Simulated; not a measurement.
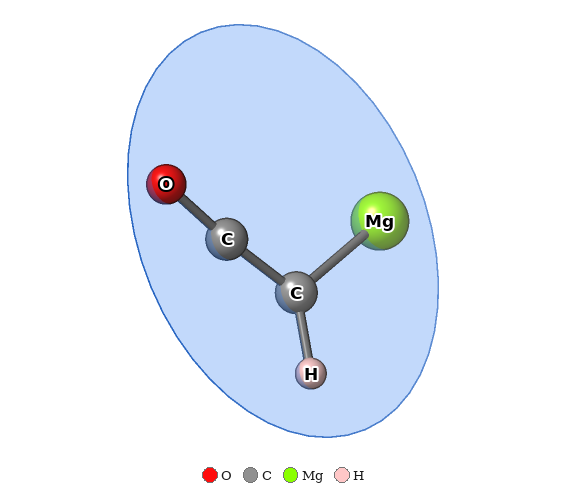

All proper rotation axes (lines) and mirror planes (discs) of the structure are drawn in. Distant atoms are faded towards the background colour. Charge 0, doublet. The computed structure is the end point of a PBE-D4/def2-SVP optimisation. No frequency run is at hand to confirm it as a minimum.

**Name the symmetry elements and the point group.**

It has 1 mirror plane. Point group Cs. The group has 2 operations. The geometry is achiral, and symmetry allows a dipole moment.

The run behind this (5 atoms in its input) took 16 s (wall time) on 2 threads of Intel Xeon 6975P-C. The host was shared with other jobs. The program was a development build.
